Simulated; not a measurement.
Geometry relaxation of C₄H₅O₂ (part 1 of 2)

The run: geometry relaxation of C₄H₅O₂, multiplicity 2. Method and program: PBE0/def2-SVP, UKS.

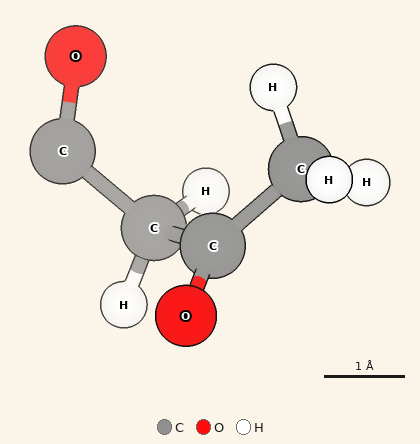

Fig. 1: The starting structure (ball-and-stick view, seen at a tilt).

The input
```yaml
crystal:
  periodic: [false, false, false]
  atoms:
    - {symbol: C, position_ang: [-0.047030, 0.511730, -1.113160]}
    - {symbol: O, position_ang: [1.038310, 0.818220, -1.536800]}
    - {symbol: C, position_ang: [-0.257300, -0.817030, -0.398680]}
    - {symbol: C, position_ang: [0.025440, -0.579860, 1.079180]}
    - {symbol: C, position_ang: [1.448310, -0.765260, 1.509870]}
    - {symbol: O, position_ang: [-0.851520, -0.224100, 1.824690]}
    - {symbol: H, position_ang: [-1.288930, -1.154460, -0.498010]}
    - {symbol: H, position_ang: [0.439550, -1.542820, -0.817740]}
    - {symbol: H, position_ang: [1.584770, -0.416860, 2.531720]}
    - {symbol: H, position_ang: [2.114560, -0.233550, 0.824620]}
    - {symbol: H, position_ang: [1.709980, -1.825820, 1.444030]}
basis:
  gaussian:
    orbitals: def2-SVP
total_charge: 0
magnetization:
  spin_polarized: true
  initial_magnetization: 1
hamiltonian:
  xc: pbe0
relax: {}
```

Command:
```bash
dft run input.yaml --threads 8 --pin off --max-ram 17400MiB --events-out events.jsonl --progress --plain --runs-dir runs
```

The program's output
```
The last accepted step is kept in runs//last_step.txt (removed where the run ends without a failure and the disk answers)
Functional definition: PBE0
  name "PBE0"
  parameter a = 0.25
  parameter kappa = 0.804
  parameter beta = 0.06672455060314922
  exchange = (1 - a)*pbe_x(kappa = kappa, mu = beta*pi^2/3) + a*exact_x
  correlation = pbe_c(beta = beta)
1220 factors; integrals over basis functions are off by at most 3.5e-4 eV
mean field evaluation 1: about -8299.4450 eV, gradient 4.0e1 eV
mean field evaluation 2: about -8292.7025 eV, gradient 5.9e1 eV
mean field evaluation 4: about -8305.9704 eV, gradient 2.2e0 eV
mean field evaluation 8: about -8306.0384 eV, gradient 5.3e-1 eV
mean field evaluation 16: about -8306.0399 eV, gradient 1.3e-3 eV
mean field -8306.03989302 eV, -305.2413360325 hartree, gradient 7.6e-5 eV, S^2 0.753145; 0 other end points of the search recorded, 0 dependent functions left out
the calculation of the forces begins
reference -8306.03991478 eV, -305.2413368320 hartree; 23, 22 occupied and 86, 87 virtual orbitals, 1220 factors
relax step   1: F+E_penalty+E_count = -8306.03989302 eV  Δ(F+E_penalty+E_count) = +0.000e0 eV  max|allowed force component| = 2.659e0 eV/Å  Δτ_max = 0.0000 Å  (36 SCF iters, accepted)
these checks for a lower state are left out or cut short: starts, cluster_reference, orbital_swaps, neighbouring_geometries, increment
1220 factors; integrals over basis functions are off by at most 3.6e-4 eV
mean field -8306.11959233 eV, -305.2442649282 hartree, gradient 2.3e-5 eV, S^2 0.753063; 0 other end points of the search recorded, 0 dependent functions left out
[... from here on the field's lines of each further geometry are left out, up to the last ...]
relax step   2: F+E_penalty+E_count = -8306.11959233 eV  Δ(F+E_penalty+E_count) = -7.970e-2 eV  max|allowed force component| = 8.058e-1 eV/Å  Δτ_max = 0.0483 Å  (39 SCF iters, accepted)
relax step   3: F+E_penalty+E_count = -8306.13758829 eV  Δ(F+E_penalty+E_count) = -1.800e-2 eV  max|allowed force component| = 4.379e-1 eV/Å  Δτ_max = 0.0681 Å  (38 SCF iters, accepted)
relax step   4: F+E_penalty+E_count = -8306.15202698 eV  Δ(F+E_penalty+E_count) = -1.444e-2 eV  max|allowed force component| = 2.950e-1 eV/Å  Δτ_max = 0.0489 Å  (37 SCF iters, accepted)
relax step   5: F+E_penalty+E_count = -8306.16476120 eV  Δ(F+E_penalty+E_count) = -1.273e-2 eV  max|allowed force component| = 4.244e-1 eV/Å  Δτ_max = 0.0905 Å  (38 SCF iters, accepted)
relax step   6: F+E_penalty+E_count = -8306.16256828 eV  Δ(F+E_penalty+E_count) = +2.193e-3 eV  max|allowed force component| = 1.804e0 eV/Å  Δτ_max = 0.1273 Å  (39 SCF iters, rejected (line search))
relax step   7: F+E_penalty+E_count = -8306.18324721 eV  Δ(F+E_penalty+E_count) = -1.849e-2 eV  max|allowed force component| = 3.186e-1 eV/Å  Δτ_max = 0.0636 Å  (39 SCF iters, accepted)
relax step   8: F+E_penalty+E_count = -8306.19773842 eV  Δ(F+E_penalty+E_count) = -1.449e-2 eV  max|allowed force component| = 6.868e-1 eV/Å  Δτ_max = 0.0999 Å  (38 SCF iters, accepted)
relax step   9: F+E_penalty+E_count = -8306.19069860 eV  Δ(F+E_penalty+E_count) = +7.040e-3 eV  max|allowed force component| = 1.009e0 eV/Å  Δτ_max = 0.1500 Å  (37 SCF iters, rejected (line search))
relax step  10: F+E_penalty+E_count = -8306.20937508 eV  Δ(F+E_penalty+E_count) = -1.164e-2 eV  max|allowed force component| = 1.609e-1 eV/Å  Δτ_max = 0.0750 Å  (38 SCF iters, accepted)
relax step  11: F+E_penalty+E_count = -8306.21284111 eV  Δ(F+E_penalty+E_count) = -3.466e-3 eV  max|allowed force component| = 8.514e-2 eV/Å  Δτ_max = 0.0685 Å  (37 SCF iters, accepted)
relax step  12: F+E_penalty+E_count = -8306.21259015 eV  Δ(F+E_penalty+E_count) = +2.510e-4 eV  max|allowed force component| = 2.124e-1 eV/Å  Δτ_max = 0.0834 Å  (38 SCF iters, rejected (line search))
relax step  13: F+E_penalty+E_count = -8306.21480252 eV  Δ(F+E_penalty+E_count) = -1.961e-3 eV  max|allowed force component| = 6.917e-2 eV/Å  Δτ_max = 0.0403 Å  (38 SCF iters, accepted)
relax step  14: F+E_penalty+E_count = -8306.21553443 eV  Δ(F+E_penalty+E_count) = -7.319e-4 eV  max|allowed force component| = 8.581e-2 eV/Å  Δτ_max = 0.0496 Å  (38 SCF iters, accepted)
relax step  15: F+E_penalty+E_count = -8306.21601205 eV  Δ(F+E_penalty+E_count) = -4.776e-4 eV  max|allowed force component| = 4.527e-2 eV/Å  Δτ_max = 0.0188 Å  (38 SCF iters, accepted)
relax step  16: F+E_penalty+E_count = -8306.21624758 eV  Δ(F+E_penalty+E_count) = -2.355e-4 eV  max|allowed force component| = 2.909e-2 eV/Å  Δτ_max = 0.0213 Å  (38 SCF iters, accepted)
relax step  17: F+E_penalty+E_count = -8306.21619466 eV  Δ(F+E_penalty+E_count) = +5.292e-5 eV  max|allowed force component| = 5.156e-2 eV/Å  Δτ_max = 0.0248 Å  (39 SCF iters, rejected (line search))
relax step  18: F+E_penalty+E_count = -8306.21638674 eV  Δ(F+E_penalty+E_count) = -1.392e-4 eV  max|allowed force component| = 8.540e-3 eV/Å  Δτ_max = 0.0124 Å  (32 SCF iters, accepted)
the calculation of the forces begins
reference -8306.21646547 eV, -305.2478249501 hartree; 23, 22 occupied and 86, 87 virtual orbitals, 1220 factors
relax step  19: F+E_penalty+E_count = -8306.21644351 eV  Δ(F+E_penalty+E_count) = -5.677e-5 eV  max|allowed force component| = 5.983e-3 eV/Å  Δτ_max = 0.0168 Å  (38 SCF iters, accepted)
1220 factors; integrals over basis functions are off by at most 3.6e-4 eV
mean field evaluation 160: about -8306.2164 eV, gradient 7.7e-3 eV
```

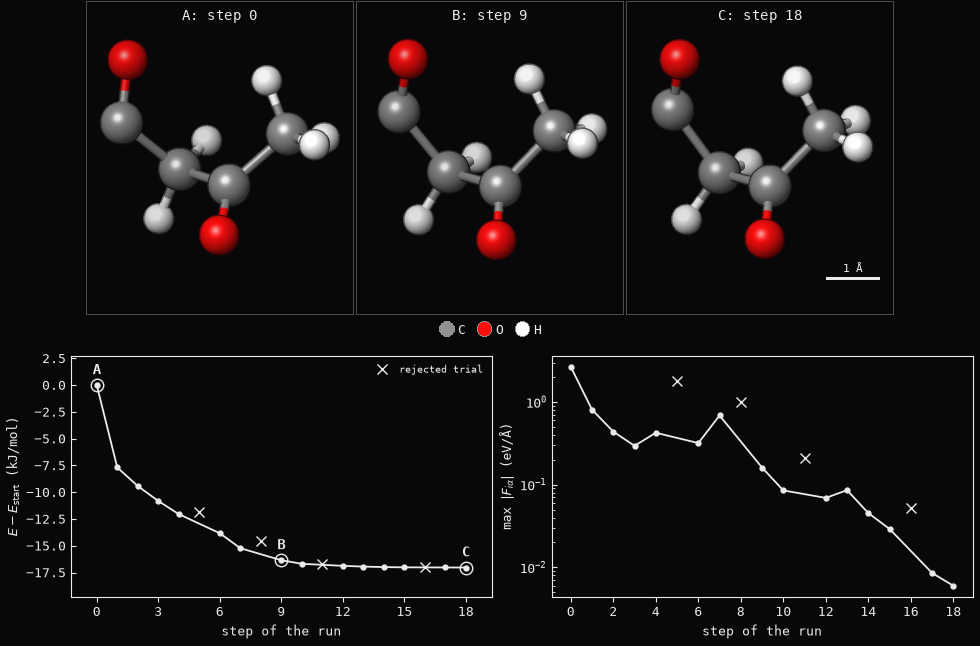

Fig. 2: Frames of the relaxation (ball-and-stick view, seen at a tilt) above the curves, on which the letters mark them (the first geometry is step 0 here and step 1 in the log).

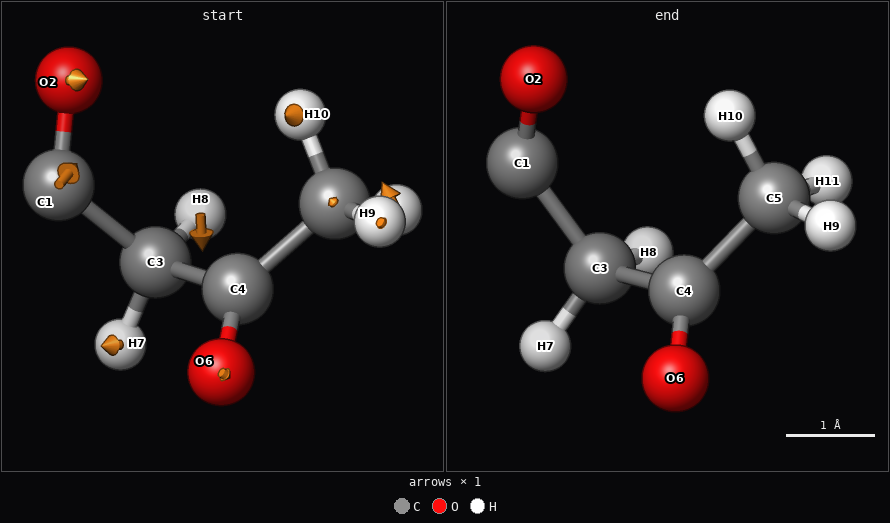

Fig. 3: Before (left) and after (right) the relaxation, at one scale (ball-and-stick view, seen at a tilt). The orange arrows give the displacements, at true length. The energy falls by 17.0 kJ/mol in 18 geometry steps. The largest force component goes from 2.7 to 0.006 eV/Å. The line search rejected the trial steps at points 5, 8, 11, 16 (counted from 0) and went back. The largest move after the best rigid fit is that of C1, 0.52 Å. Largest moves by element: C 0.52 Å, H 0.47 Å, O 0.35 Å. Among the contacts that change: C1–O2 1.205 → 1.179 Å, C1–C3 1.523 → 1.509 Å, C3–H7 1.090 → 1.099 Å, C3–C4 1.523 → 1.529 Å. Among the angles that change: O2–C1–C3 120.7° → 130.4°, C1–C3–C4 107.1° → 115.1°, H7–C3–H8 111.3° → 107.4°. (Atoms are counted from 1 in the order of the input.)

```
mean field -8306.21644351 eV, -305.2478241434 hartree, gradient 1.2e-5 eV, S^2 0.754182; 1 other end points of the search recorded, 0 dependent functions left out
the calculation of the forces begins
reference -8306.21646547 eV, -305.2478249501 hartree; 23, 22 occupied and 86, 87 virtual orbitals, 1220 factors
Total energy: -8306.21646547 eV, -305.2478249501 hartree
Atom 0 at     0.259321     0.160302    -1.347988 Å, force     0.005983     0.003695     0.001355 eV/Å
Atom 1 at     1.180452     0.886026    -1.229802 Å, force    -0.004637    -0.002798    -0.002764 eV/Å
Atom 2 at    -0.320336    -0.849465    -0.388414 Å, force    -0.001774    -0.005100    -0.005307 eV/Å
Atom 3 at     0.018275    -0.612868     1.084188 Å, force     0.004738     0.001938    -0.001558 eV/Å
Atom 4 at     1.470458    -0.676276     1.464601 Å, force     0.005574    -0.000763    -0.002254 eV/Å
Atom 5 at    -0.862815    -0.367866     1.868508 Å, force    -0.002747    -0.001229     0.005192 eV/Å
Atom 6 at    -1.412463    -0.876462    -0.507880 Å, force    -0.002668     0.002143    -0.000271 eV/Å
Atom 7 at     0.074508    -1.822591    -0.731970 Å, force     0.000714     0.001645     0.002195 eV/Å
Atom 8 at     1.575844    -0.521667     2.545379 Å, force    -0.001854    -0.000985    -0.002171 eV/Å
Atom 9 at     2.028464     0.098684     0.914730 Å, force    -0.001686    -0.002714     0.003287 eV/Å
Atom 10 at     1.904432    -1.647626     1.178370 Å, force    -0.001643     0.004168     0.002296 eV/Å
Dipole moment:     0.194942    -0.442669    -0.134651 e Å
```

Trajectory as extended XYZ (Å, eV, eV/Å), 19 frames, from step=1 to step=19
```
11
Properties=species:S:1:pos:R:3:forces:R:3 step=1 energy=-8306.03989
C    -0.0470    0.5117   -1.1132    2.6591  -0.1464  -0.8179
O     1.0383    0.8182   -1.5368   -2.1962  -0.0287   0.6516
C    -0.2573   -0.8170   -0.3987   -0.4811   0.3629   0.0858
C     0.0254   -0.5799    1.0792   -0.1436   0.1895   0.4501
C     1.4483   -0.7653    1.5099   -0.1276  -0.0267  -0.1638
O    -0.8515   -0.2241    1.8247    0.0346  -0.0965  -0.0887
H    -1.2889   -1.1545   -0.4980   -0.2666  -0.0291  -0.0262
H     0.4395   -1.5428   -0.8177    0.2149  -0.2031  -0.2289
H     1.5848   -0.4169    2.5317    0.0192   0.1025   0.2741
H     2.1146   -0.2336    0.8246    0.1967   0.1411  -0.1399
H     1.7100   -1.8258    1.4440    0.0906  -0.2656   0.0039
11
Properties=species:S:1:pos:R:3:forces:R:3 step=2 energy=-8306.11959
C    -0.0241    0.4840   -1.1454    0.8058  -0.1877  -0.2162
O     1.0328    0.8507   -1.5362   -0.6205   0.0675   0.1636
C    -0.2631   -0.8208   -0.3978   -0.2383   0.2393   0.0035
C     0.0258   -0.5723    1.0844   -0.0652  -0.0808   0.1988
C     1.4521   -0.7636    1.5120   -0.0057   0.0461  -0.0665
O    -0.8543   -0.2337    1.8325    0.0432  -0.0203  -0.0664
H    -1.3068   -1.1392   -0.4966   -0.0506   0.0329  -0.0199
H     0.4246   -1.5648   -0.8207    0.0499  -0.1041  -0.0449
H     1.5834   -0.4220    2.5435    0.0134   0.0289   0.0744
H     2.1264   -0.2198    0.8345    0.0570   0.0393  -0.0283
H     1.7194   -1.8285    1.4395    0.0111  -0.0611   0.0021
11
Properties=species:S:1:pos:R:3:forces:R:3 step=3 energy=-8306.13759
C     0.0255    0.4591   -1.1522   -0.1560  -0.2293   0.0201
O     1.0774    0.8600   -1.4934    0.1607   0.1076   0.0246
C    -0.2809   -0.8262   -0.3973   -0.0560  -0.0668   0.0235
C     0.0133   -0.6167    1.0954    0.1700   0.4379  -0.1671
C     1.4562   -0.7493    1.5024   -0.0026  -0.1485   0.0223
O    -0.8618   -0.2729    1.8446   -0.0676  -0.1709   0.0735
H    -1.3424   -1.0879   -0.5119    0.0895   0.0366  -0.0001
H     0.3726   -1.6088   -0.8225   -0.0793   0.0224   0.0176
H     1.5883   -0.3921    2.5325   -0.0131  -0.0192  -0.0409
H     2.1080   -0.1863    0.8128   -0.0663  -0.0254   0.0171
H     1.7599   -1.8087    1.4396    0.0207   0.0555   0.0094
11
Properties=species:S:1:pos:R:3:forces:R:3 step=4 energy=-8306.15203
C     0.0472    0.4282   -1.1834   -0.2950  -0.1698  -0.0624
O     1.1019    0.8628   -1.4698    0.2223   0.0353   0.0823
C    -0.2917   -0.8279   -0.3961    0.0969   0.0703  -0.0252
C     0.0154   -0.5938    1.0924    0.0016  -0.1431  -0.0317
C     1.4594   -0.7382    1.4974    0.0251   0.0588  -0.0130
O    -0.8679   -0.3034    1.8559    0.0582  -0.0047  -0.0214
H    -1.3598   -1.0658   -0.5115    0.1359   0.0320   0.0484
H     0.3432   -1.6392   -0.8042   -0.1238   0.1032   0.0664
H     1.5883   -0.4105    2.5393   -0.0150  -0.0263  -0.0913
H     2.1081   -0.1479    0.8257   -0.0588  -0.0621   0.0517
H     1.7721   -1.7943    1.4041   -0.0474   0.1065  -0.0038
11
Properties=species:S:1:pos:R:3:forces:R:3 step=5 energy=-8306.16476
C     0.0824    0.3927   -1.2067    0.3467   0.0471  -0.2109
O     1.1533    0.8596   -1.3954   -0.4244  -0.2335   0.2168
C    -0.3071   -0.8320   -0.3952    0.1296   0.1186  -0.0239
C     0.0101   -0.5969    1.0909   -0.0891  -0.2522   0.0671
C     1.4604   -0.7202    1.4809    0.0251   0.1115  -0.0124
O    -0.8746   -0.3415    1.8679    0.1625   0.0147  -0.1189
H    -1.3820   -1.0343   -0.5139    0.1382   0.0103   0.0584
H     0.2984   -1.6762   -0.7867   -0.1518   0.1755   0.0556
H     1.5921   -0.4027    2.5258   -0.0129  -0.0285  -0.0961
H     2.0909   -0.1091    0.8099   -0.0590  -0.0767   0.0684
H     1.7923   -1.7692    1.3722   -0.0649   0.1134  -0.0040
```

The run behind this (11 atoms in its input) took 26 s of wall time on 8 threads of Arm Neoverse V2. The host was shared with other jobs. The program was a development build.
